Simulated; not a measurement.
```yaml
crystal:
  periodic: [false, false, false]
  atoms:
    - {symbol: O, position_ang: [-1.905987, -1.065189, -0.509284]}
    - {symbol: Cu, position_ang: [-0.495931, -0.443089, -0.090784]}
    - {symbol: O, position_ang: [1.248651, 0.188000, 0.470587]}
    - {symbol: H, position_ang: [-2.451492, -0.408685, -0.947932]}
    - {symbol: H, position_ang: [1.807605, 0.475475, -0.258365]}
    - {symbol: H, position_ang: [1.200341, 1.129596, 1.292817]}
basis:
  gaussian: {orbitals: def2-TZVPP}
hamiltonian: {xc: pbe, dispersion: d4}
```

Geometry: moved along internal coordinates away from the minimum.

Describe the molecule in this file.

It has 6 atoms: 1 copper, 3 hydrogen and 2 oxygen (CuH₃O₂). SMILES: `[OH][Cu-][OH2+]`. Coordination: 1 O bent; 1 Cu linear; 1 O trigonal pyramidal.

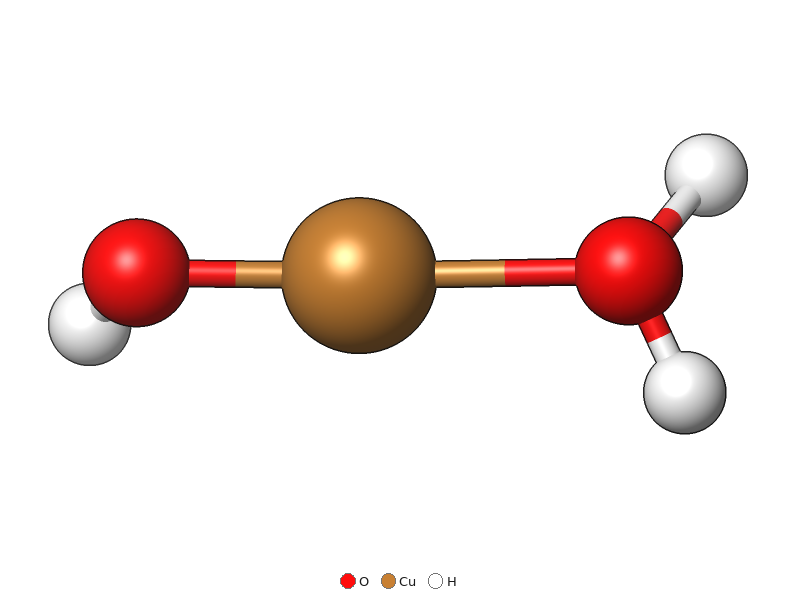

Simulated data, not a measurement (program: the program).

Time and hardware: the PBE-D4/def2-TZVPP run behind this (6 atoms in its input) needed 1.7 s (wall time) on 4 threads (processor not recorded). The program was a development build.
